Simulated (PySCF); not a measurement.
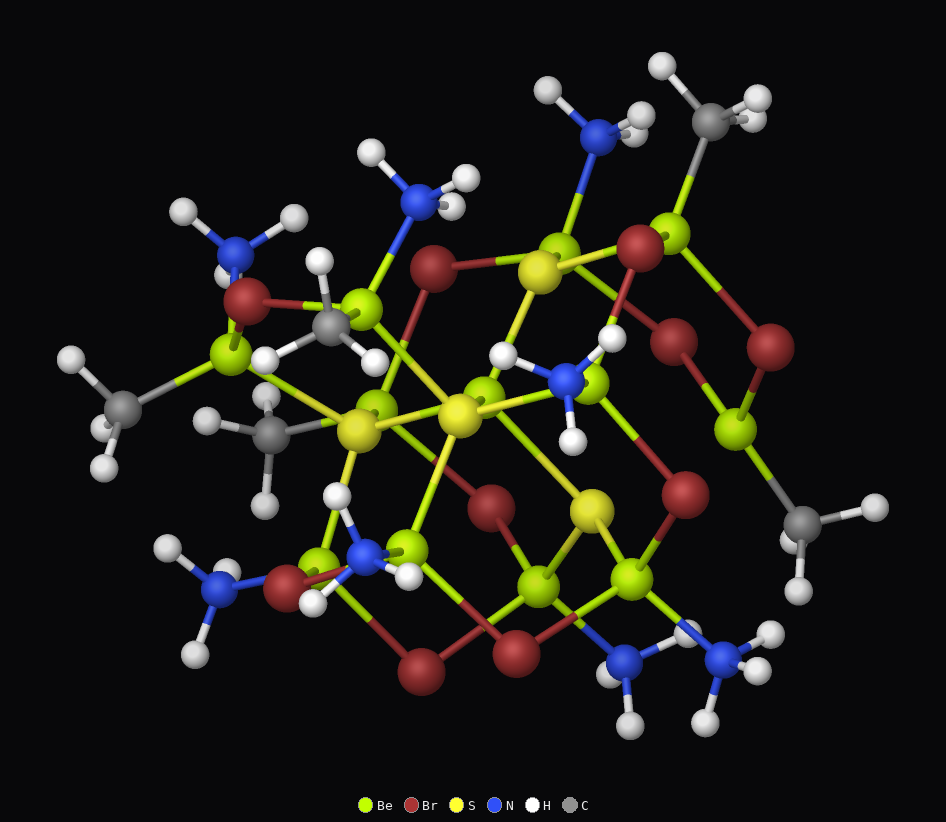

State: charge +1, singlet. Computed geometry: GFN2-xTB optimisation. No frequency run is at hand to confirm it as a minimum. Properties computed with KT3/pcSseg-1, gas phase (PySCF 2.14.0).

### Estimate the HOMO energy (Kohn–Sham orbital).

−7.42 eV.

### Give the HOMO–LUMO gap at this level.

3.74 eV.

The geometry is semi-empirical. Around Be, Br such bond lengths and angles can be off by a tenth of an ångström or more and by several degrees, and values that hang on the shape move with them.

Time and hardware: the KT3/pcSseg-1 NMR shielding run behind this (78 atoms in its input) took 62 s (wall time) on 8 threads of Arm Neoverse V1, with a peak memory of 4.8 GiB. The host was shared with other jobs, which can slow a run.
